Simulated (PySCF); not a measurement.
# C$_{2}$H$_{7}$BSi: what the fields show

```xyz
11

B     2.1129   -0.1407   -0.0352
Si    0.3741    0.0208    0.7152
C    -1.0584    0.8017   -0.3024
C    -1.1562   -0.6859   -0.2097
H     2.2898   -0.2289   -1.1898
H     3.0603   -0.1572    0.6548
H    -0.0054    0.1312    2.1306
H    -1.8063    1.3722    0.2267
H    -0.8373    1.2163   -1.2743
H    -1.9688   -1.0833    0.3790
H    -0.9993   -1.2434   -1.1208
```

Geometry: GFN2-xTB.

Theory: B3LYP/def2-SVPD, SCF density, gas phase in PySCF.

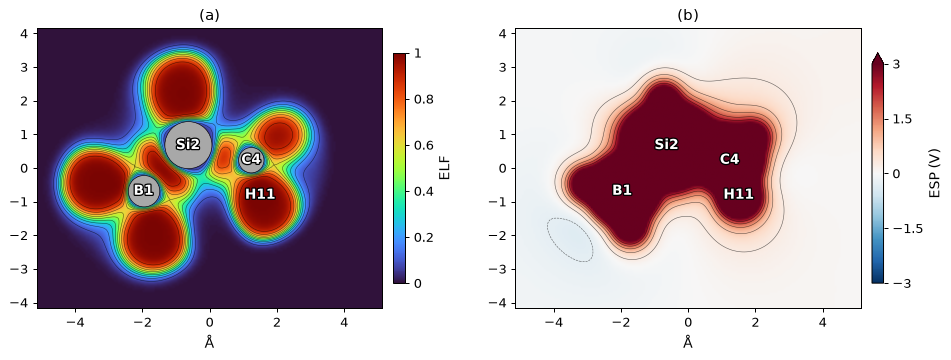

Figure 1. (a) ELF; (b) electrostatic potential on the plane of atoms B1, Si2 and C4. Grey discs cover the atomic cores in the ELF map.

**What do the fields say about this system?**

- Atoms in the plane: B, Si, C and H.
- Si–B (1.90 Å): the ELF peaks at about 1 between the atoms: a covalent bond.
- C–Si (1.92 Å): the ELF peaks at about 0.85 between the atoms (a covalent bond).
- C–H (1.08 Å): the ELF climbs to about 1 towards the hydrogen, as it does in any bond to H (a covalent bond by its length).
- In this plane, outside the dense part of the molecule, the potential is most negative (−0.4 V) near H6, which lies off the plane.

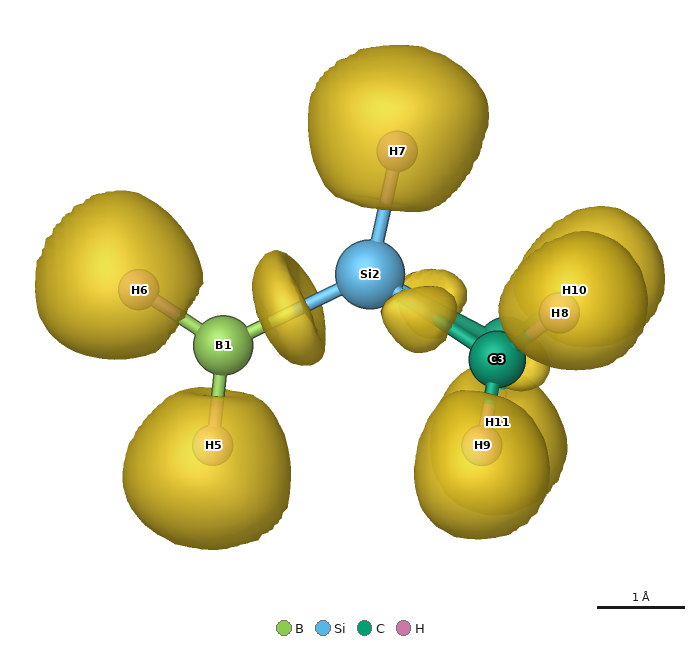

Figure 2. Isosurface of the electron localisation function at 0.85 (yellow), seen across its widest extent. Core shells and regions of very low density are left out.

**Identify the bonds, lone pairs and shells in this picture.**

The ELF exceeds this value in one region between bonded B–Si atoms (shared pairs), one region between bonded C–C atoms (shared pairs), two regions between bonded C–Si atoms (shared pairs) and seven regions around hydrogen nuclei.


C–C (1.49 Å): the ELF peaks at about 0.95 between the atoms: localised, covalent bonding.

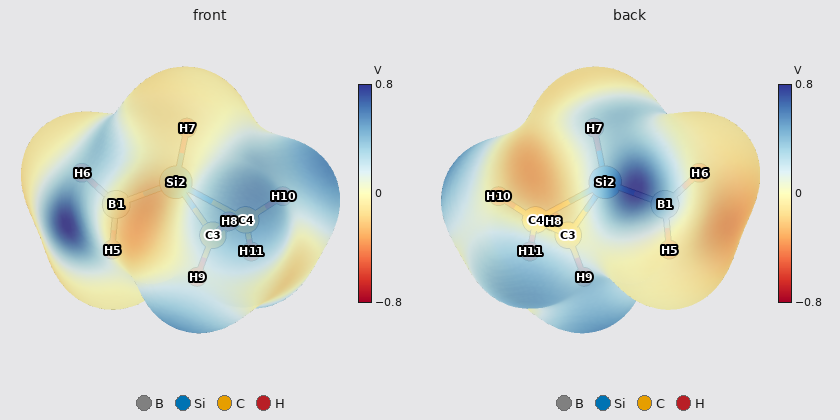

Figure 3. The molecular electrostatic potential painted on the density surface at 0.001 e/bohr³, seen from the front and from behind; the colour scale runs from red (negative) to blue (positive).

**Which sites attract a positive test charge, and which a negative one?**

A positive charge is drawn to the negative regions and a negative charge to the positive ones. The most negative region (about −0.3 V) lies over C3, C4 and H6, the most positive (about +0.8 V) over B1.

The TDDFT B3LYP/def2-SVPD run behind this (11 atoms in its input) took 12 s (wall time) on one thread of Arm Neoverse V2, with a peak memory of 0.55 GiB. The host was shared, so the time is rough.
